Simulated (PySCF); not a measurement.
# C2H7BS: the cost of one run

Computed with PySCF 2.14.0, with density-fitted response routines of our own, on a single molecule in the gas phase. Atoms are numbered from 0 throughout.

## 1. The starting structure

11 atoms, charge 0, multiplicity 1; geometry from: GFN2-xTB. The atoms were then displaced at random by about 0.01 Å, so the start is not that level's minimum.

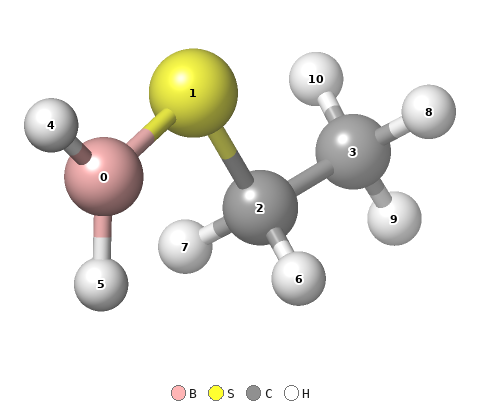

As it starts; boron pink, sulfur yellow, carbon grey, hydrogen white, atoms numbered.

## 2. Geometry optimisation at PBE0-D3(BJ)/def2-SVP

Job settings and geometry (Å):

```
{"job": {"xc": "PBE0", "basis": "def2-SVP", "d3": "d3bj", "grid": 1, "shake": 0.01, "kind": "geom"}, "charge": 0, "multiplicity": 1}
B      2.357740    -0.507950    -0.031830
S      0.729060    -1.098900     0.269670
C     -0.376430     0.363400    -0.034660
C     -1.744580     0.064460     0.400400
H      3.219310    -1.240070     0.069630
H      2.487510     0.638970    -0.345840
H      0.064650     1.199270     0.538170
H     -0.292750     0.593680    -1.096470
H     -1.812790    -0.175150     1.482280
H     -2.415960     0.924220     0.232440
H     -2.177630    -0.787770    -0.144660
```

Command:

```bash
> OMP_NUM_THREADS=1 python probes_run.py task.json out
```

The driver reads the jobs from task.json and runs them one after another.

**Question.** How long does this first job take on 1 thread of Arm Neoverse V2, shared host, and how much memory does it need?

About 20 s, with a peak of 0.38 GiB.
